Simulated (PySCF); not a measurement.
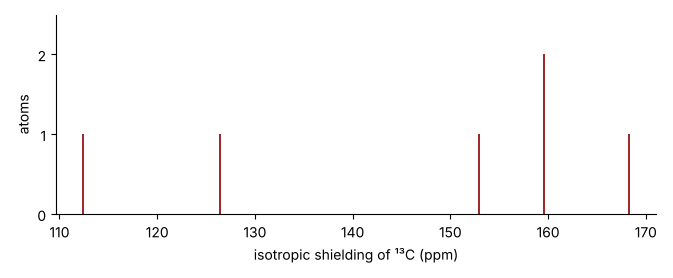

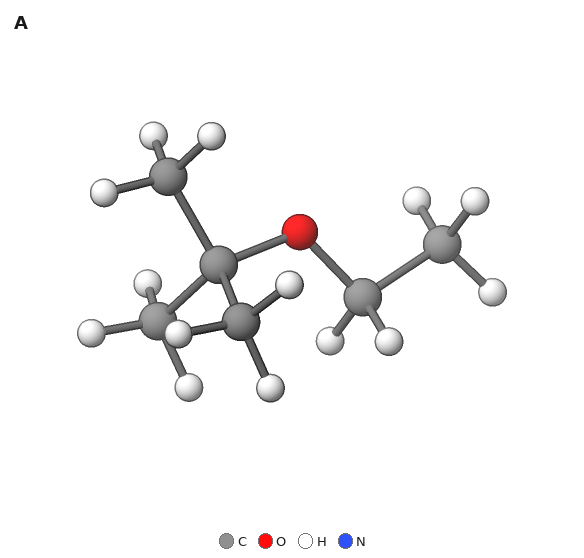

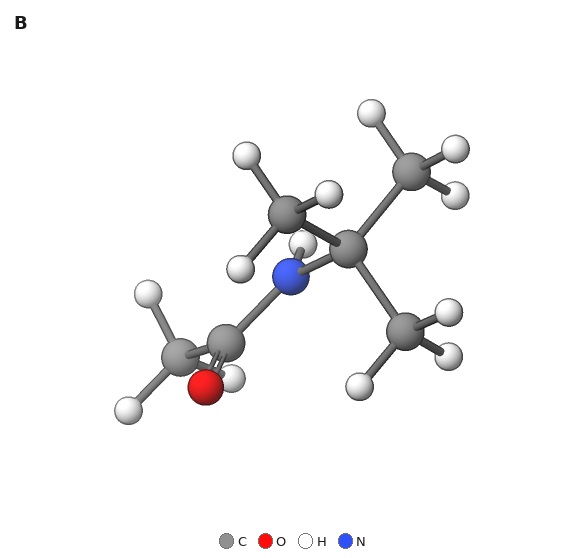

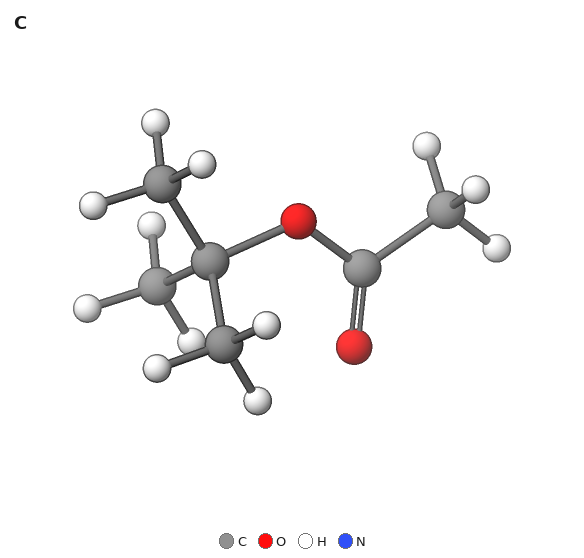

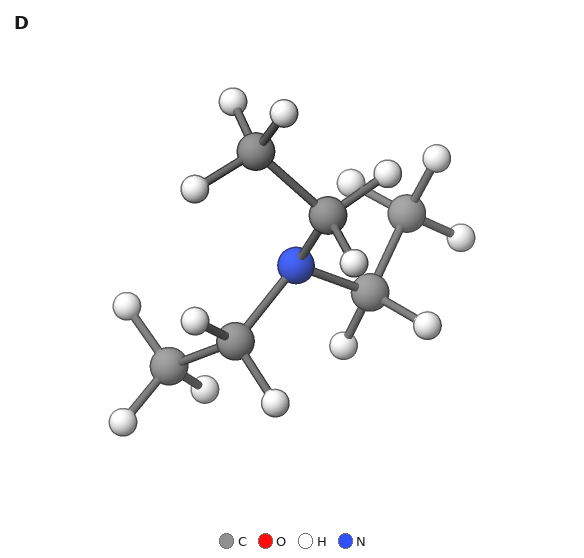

The sticks are computed shieldings of one of the molecules, for one fixed geometry (GFN2-xTB) with near-equal lines merged to their mean. Low shielding means a high chemical shift. Method: GIAO PBE0/pcSseg-1 NMR shielding, non-relativistic, gas phase (PySCF 2.14.0).

> Which molecule gives this pattern?

A, `CCOC(C)(C)C`. Its 6 C atoms give lines at 112.4, 126.4, 152.9, 159.6 (2 atoms), 168.3 ppm.

Run times: 4 timed runs behind this (PBE0/pcSseg-1 NMR shielding; inputs of 20 to 22 atoms) needed 24 to 31 s of wall time each, on one thread (processor not recorded).
